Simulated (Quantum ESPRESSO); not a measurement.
# Zr₂CO₂: electron bands

A single layer of Zr₂CO₂ with a hexagonal cell, 4.6 Å from its lowest to its highest nuclei, with a = 3.307 Å in the plane. The bands below were calculated in Quantum ESPRESSO with the PBE functional (a plane-wave cutoff of 1007 eV). Dots are the computed points. Zero is the top of the valence band.

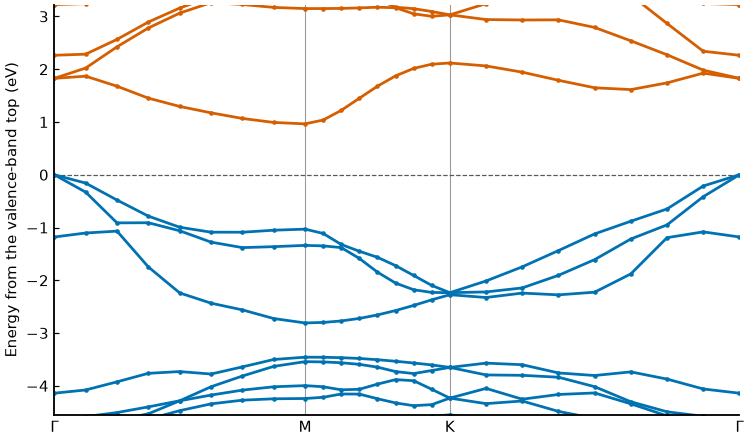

On the lines shown, the highest filled state is at Γ, the lowest empty one at M. That makes an indirect gap of 0.96 eV. Vertical transitions start at 1.83 eV, at Γ. The uppermost set of filled bands, three in number, spans 2.8 eV on these lines. PBE as a rule gives too small a gap, so the measured one is probably larger.

Measured cost of this study's runs, whether or not they are used above (Quantum ESPRESSO's pw.x, PBE, Zr2CO2, 5 atoms, cutoff 74 Ry), all on 4 MPI ranks of Arm Neoverse V2, shared host:

| run | k-mesh | wall time |
| --- | --- | --- |
| SCF | 12×12×1 | 32 s |
| bands at fixed density | – | 9.2 s |

Each time is that of one step. Some steps read the files of earlier runs, which need not all be listed here.

[This study's Quantum ESPRESSO runs used version 7.5.]
